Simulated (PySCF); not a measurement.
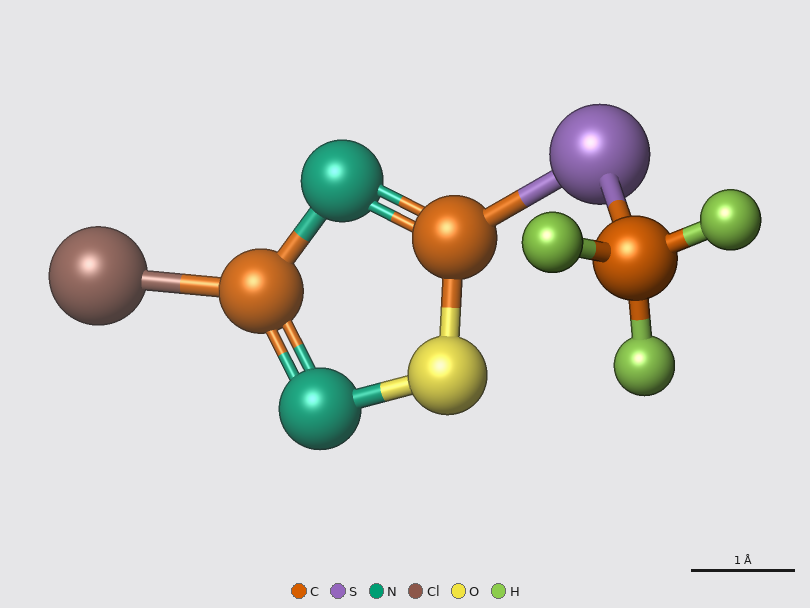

Rendered structure (ball-and-stick style). Multiple sticks mark multiple bonds (one Kekulé form).

Geometry: an image of a reaction path computed with GFN2-xTB, not a minimum.

What does the picture show?

Formula C₃H₃ClN₂OS. SMILES: `CSc1nc(Cl)no1`. Independent rings (smallest set): 1 of 5 members, 1 of them aromatic. Among its groups: thioether, C–Cl bond. Coordination: 1 C tetrahedral; 1 S bent; 2 C trigonal planar; 2 N bent; 1 O bent.

Run time: the PBE0/pcSseg-1 NMR shielding run behind this (11 atoms in its input) took 19 s of wall time on one thread of Intel Xeon Platinum 8488C, with a peak memory of 0.84 GiB. The host was shared with other jobs, which can slow a run.
